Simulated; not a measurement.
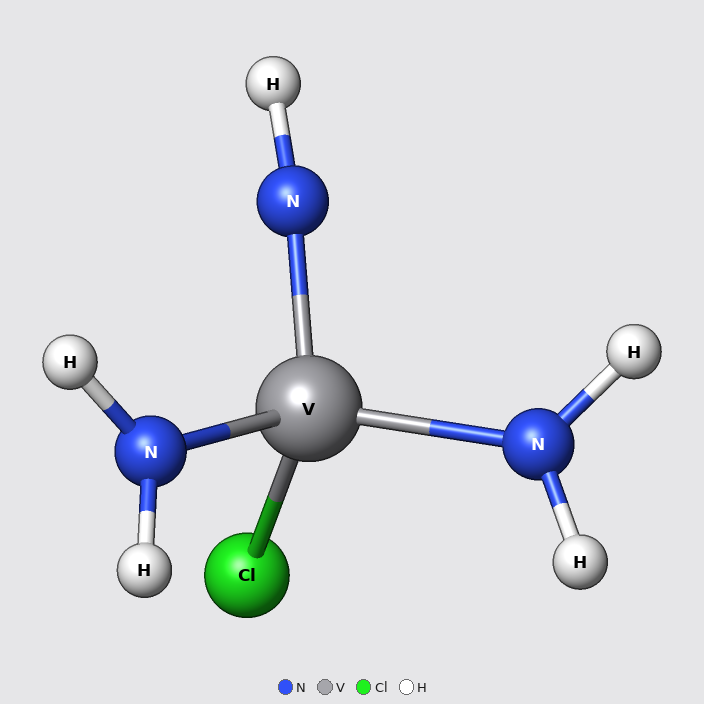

Charge 0, singlet. Sticks follow a distance rule. Harmonic vibrations computed with RKS PBE0-D4/def2-TZVP at a stationary point of the same level.

Q: Is this a minimum or a saddle point?

A: A minimum: no imaginary frequency, and the lowest mode lies at 160 cm⁻¹.

Q: How many vibrational modes are there, and where do they lie?

A: 24 modes: 160, 166, 212, 238, 257, 289, 398, 433, 442, 471, 481, 507, 610, 649, 737, 791, 1099, 1530, 1535, 3562, 3564, 3614, 3687, 3687 cm⁻¹.

Cost: a run of the PBE0-D4/def2-TZVP vibrational analysis behind this (10 atoms in its input) took 2.5 min on 4 threads of Arm Neoverse V2. The host was shared, so the time is rough. The program was a development build.
